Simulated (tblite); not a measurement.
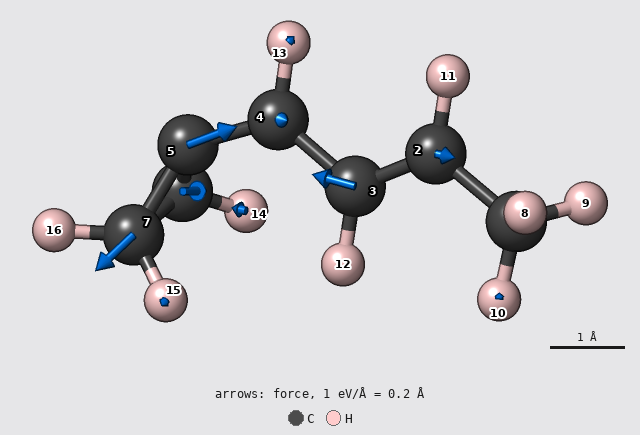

Starting geometry of C7H9 (multiplicity 2) with the computed forces as blue arrows. A ball-and-stick model, seen at a tilt.

All numbers below come from tblite 0.8.0, GFN2-xTB geometry optimisation, gas phase. 

> What follows when this structure is relaxed?

It isn't relaxed: the largest force vector, on a C atom, is 3.90 eV/Å. The final displacements have little in common with the starting forces (cosine between the two patterns 0.03). The largest move after the best rigid fit is that of an H atom, 2.50 Å. By element the largest moves are H 2.50 Å, C 0.81 Å. Near-neighbour distances that change, for instance: C–C 1.429 → 1.500 Å, C–C 1.435 → 1.372 Å, C–C 1.461 → 1.410 Å, C–C 1.511 → 1.486 Å. Bond angles that change, for instance: C–C–H 123.6° → 151.0°, C–C–C 124.7° → 152.2°, C–C–C 131.3° → 144.9°. Over 132 geometry steps the energy falls by 196.4 kJ/mol.

Run time: the GFN2-xTB geometry optimisation behind this (16 atoms in its input) needed 0.74 s (wall time) on one thread of Arm Neoverse V1, with a peak memory of 0.18 GiB. The host was shared with other jobs, which can slow a run.
